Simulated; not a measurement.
## Electronic structure of F3GeH (GeHF3) in real space

Input

```
crystal:
  periodic: [false, false, false]
  atoms:
    - {symbol: Ge, position_ang: [0.000585, -0.000977, 0.086460]}
    - {symbol: H, position_ang: [0.011110, -0.018094, 1.602593]}
    - {symbol: F, position_ang: [1.574802, 0.010843, -0.573731]}
    - {symbol: F, position_ang: [-0.796949, 1.371128, -0.542295]}
    - {symbol: F, position_ang: [-0.789549, -1.362889, -0.573018]}
basis:
  gaussian: {orbitals: def2-TZVP, initial_orbitals: start.molden}
hamiltonian: {xc: pbe0, dispersion: d4}
scf: {omitted_lower_state_checks: [starts]}
output: {orbitals: {seedname: orbitals}}
```

Launched as:

```sh
dft run in.yaml --threads 2 --pin off --events-out ev --progress --plain --max-ram 32768MiB --backend cpu
```

Geometry: PBE0-D4/def2-TZVP.

Theory: RKS PBE0-D4/def2-TZVP.

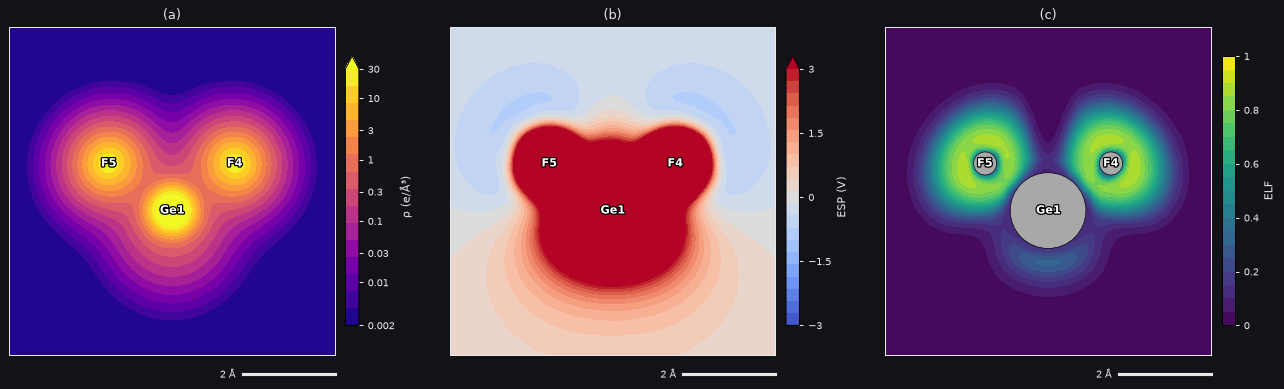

Figure 1. (a) total electron density; (b) molecular electrostatic potential; (c) electron localisation function on the plane of atoms F4, Ge1 and F5. Grey discs cover the atomic cores in the ELF map.

Read the bonding off the picture.

Answer. Atoms in the plane: Ge and F.
Ge–F (1.71 Å): the density is about 1.1 e/Å³ at the midpoint; the ELF peaks at about 0.80 in the valence shell of F, 0.5 Å from its nucleus, and is about 0.25 at the midpoint.
The ELF also peaks beside F5 and F4, away from the bonds: lone-pair regions.
In this plane, outside the dense part of the molecule, the potential is most negative (−0.8 V) near F4 and F5.

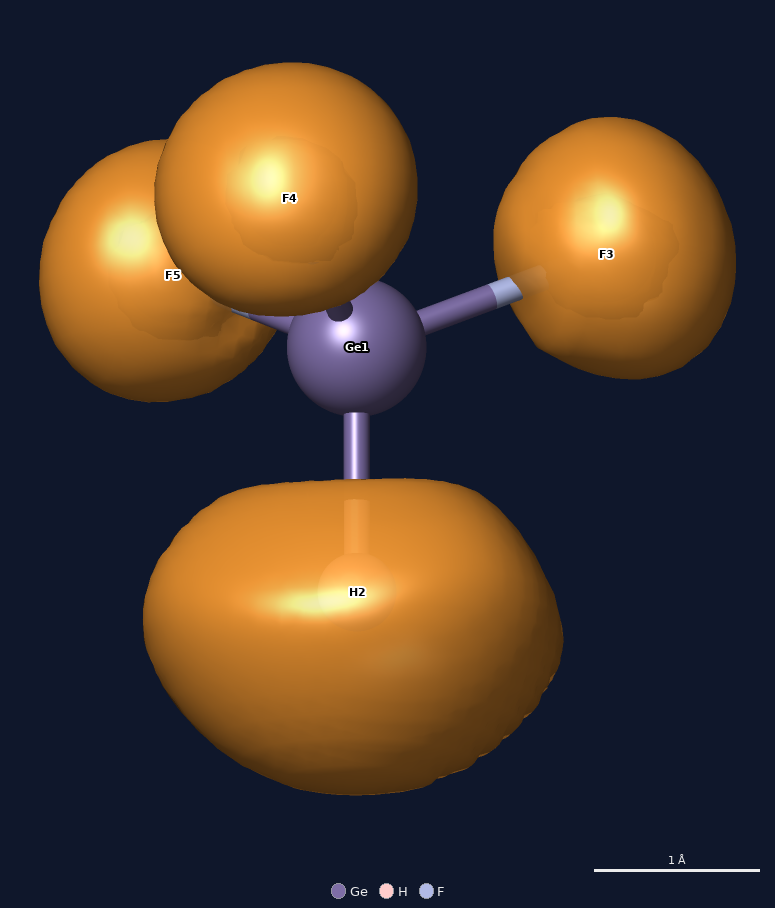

Figure 2. Isosurface of the electron localisation function at 0.75 (orange), seen from one side. Core shells and regions of very low density are left out.

Identify the bonds, lone pairs and shells in this picture.

Answer. At this value the surface marks out one region around a hydrogen nucleus and three regions wrapped around F (the valence shell of each). Along the contacts the grid gives the following. Ge–H (1.52 Å): the ELF climbs to about 1 towards the hydrogen.

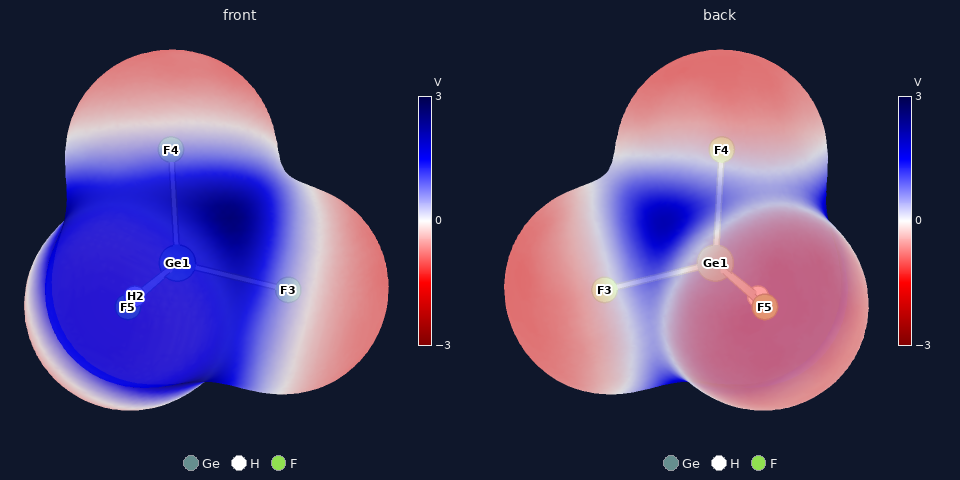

Figure 3. The electrostatic potential painted on the density surface at 0.002 e/bohr³, seen from the front and from behind; red is negative and blue positive.

Where is the surface potential most negative and most positive?

Answer. The most negative region (about −0.8 V, or −18 kcal/mol for a unit charge) lies over F3, F4 and F5, the most positive (about +2.6 V, or +60 kcal/mol for a unit charge) over Ge1.

The PBE0-D4/def2-TZVP single point behind this (5 atoms in its input) took 1.6 s (wall time) on 2 threads of AMD EPYC 7R13. The host was shared with other jobs. The program was a development build.
